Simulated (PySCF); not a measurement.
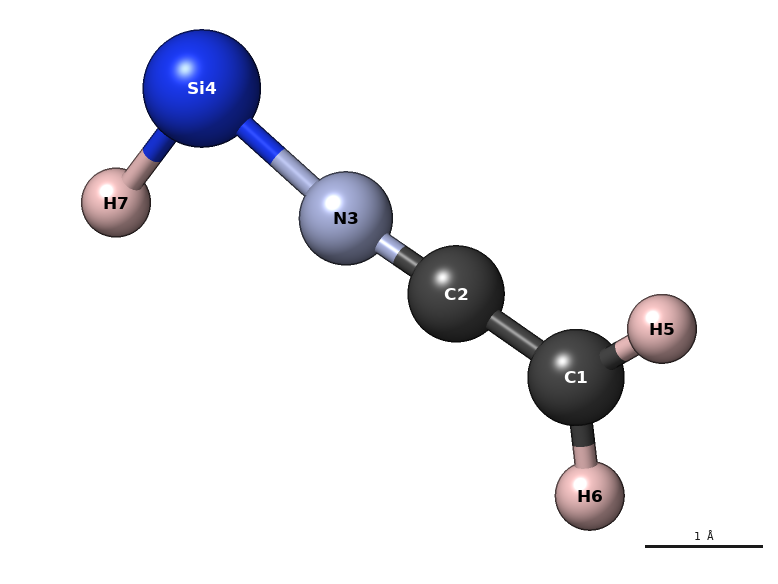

Orthographic view with a scale bar. The computed structure is the end point of a PBE0-D4/def2-TZVP optimisation. No frequency run is at hand to confirm it as a minimum.

Reconstruct the coordinates (Å) as seen: x to the right, y up, z towards the viewer, origin at the mean of the atomic positions.

```xyz
7
C2H3NSi
C    1.33  -0.78   0.55
C    0.30  -0.06   0.17
N   -0.65   0.58  -0.18
Si  -1.88   1.70  -0.53
H    2.07  -0.36   1.23
H    1.45  -1.80   0.20
H   -2.62   0.72  -1.44
```

The PBE0-D4/def2-TZVP run behind this (7 atoms in its input) needed 39 s (wall time) on 2 threads of AMD EPYC 7B13. The host was shared with other jobs, which can slow a run.
